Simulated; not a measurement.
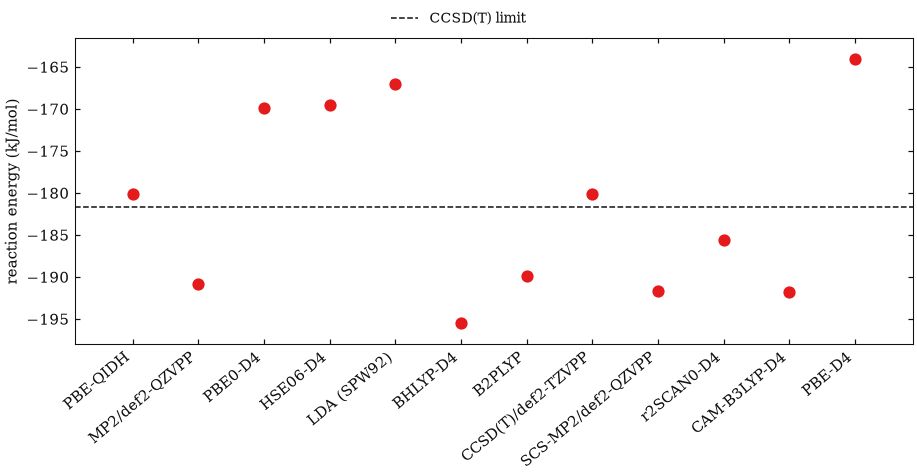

Electronic reaction energy of CH₇AlBN ([CH3][AlH][BH]N) + BH₃O (BO) → CH₆AlBO (B[O][AlH][CH3]) + BNH₄ (BN) (SMILES in brackets) at several levels (functionals in def2-TZVPP unless a basis is named), isolated molecules at PBE0-D4 triple-zeta geometries, minima by their frequencies, no zero-point or thermal terms. The line is frozen-core CCSD(T) at the basis limit (MP2 extrapolated from triple and quadruple zeta, plus CCSD(T) less MP2 in a smaller set). PBE-QIDH and B2PLYP hold a correlation term that converges slowly with the basis, so part of the distance to the limit is basis error. No dispersion term is added to PBE-QIDH and B2PLYP. The distance of MP2/def2-QZVPP, CCSD(T)/def2-TZVPP and SCS-MP2/def2-QZVPP to the limit includes basis error.

**Which level comes closest to the line (CCSD(T) limit), and which misses most?**

Closest CCSD(T)/def2-TZVPP (−180.2 kJ/mol) and PBE-QIDH (−180.2 kJ/mol), against −181.7 kJ/mol; farthest PBE-D4 (−164.1 kJ/mol).

**What do zero-point energy and temperature add?**

Zero-point change −5.1 kJ/mol; at 298.15 K and 1 bar the CCSD(T) limit plus thermal terms gives an enthalpy of reaction of −186.4 and a free energy of −185.1 kJ/mol (harmonic PBE0-D4 modes, ideal gas).

Note: one conformer of each flexible molecule.
